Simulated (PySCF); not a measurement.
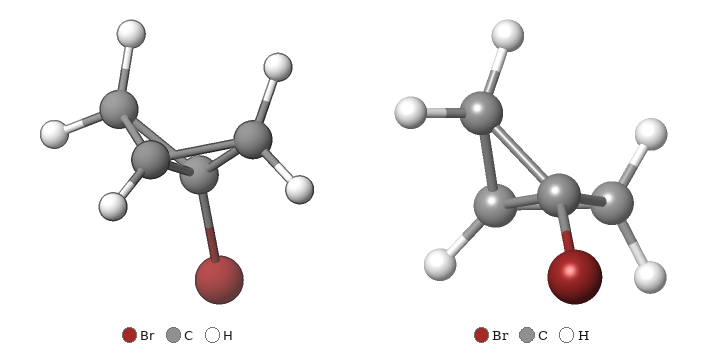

The same structure drawn twice, from different directions.

The geometry was computed by an optimisation with PBE0-D3(BJ)/def2-SVP. No frequency run is at hand to confirm it as a minimum.

Description:

The molecule is C4H5Br. As SMILES it reads `Br[C@]12C[C@H]1C2`. Independent rings (smallest set): 2 of 3 members. Among its groups: C–Br bond. The point group is Cs.

The PBE0-D3(BJ)/def2-SVP geometry optimisation behind this (10 atoms in its input) took 37 s (wall time) on one thread (processor not recorded).
